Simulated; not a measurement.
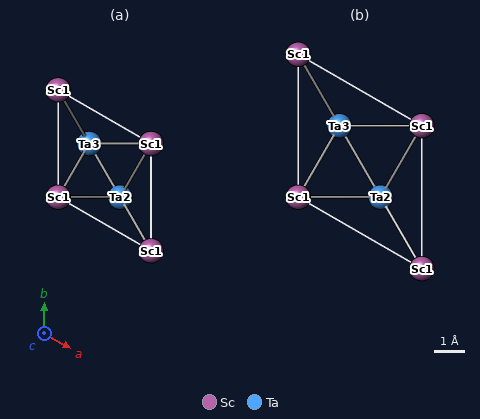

The structure of a crystal of ScTa2 (a generated structure, set up in P6/mmm) (coarse preliminary run) before (left) and after (right) a relaxation, at one scale.

A ball-and-stick model of the cell of the calculation, seen along the c axis.

All numbers below come from DFT PBE, scalar-relativistic, plane waves, PAW. (plane-wave cutoff 420 eV; k-point mesh 6 × 6 × 4; occupations gaussian; smearing width 0.1 eV; no spin polarisation; cell and atoms relaxed; force threshold 0.04 eV/Å; at most 70 steps)

Summarise the run.

The atoms keep their places relative to the cell (all moves are under 0.005 Å). The volume changes by +28.5 %, with a = b 3.627 → 4.829 Å (+33.1 %), c 4.077 → 2.955 Å (−27.5 %). Near-neighbour distances that change, for instance: Sc1–Sc1 4.077 → 2.955 Å, Ta2–Ta2 4.077 → 2.955 Å, Ta2–Ta3 2.094 → 2.788 Å, Sc1–Ta2 2.922 → 3.156 Å. The space group stays P6/mmm (No. 191). Over 12 accepted moves (14 points after the start) the energy falls by 2973 meV per atom. All forces vanish by symmetry, so only the cell relaxes. Pressure: 101.12 GPa at the start and −0.08 GPa at the end. At 2 points the geometry stayed and the basis and grid were re-selected for the new cell (energy shift of 66.0 meV per atom at most each time). The run took 15 s on 1 thread of Intel(R) Xeon(R) 6975P-C (Granite Rapids) (shared host), peak memory 0.41 GiB.

Limits of the set-up: the k-point mesh may be coarse for a cell with partly filled bands.
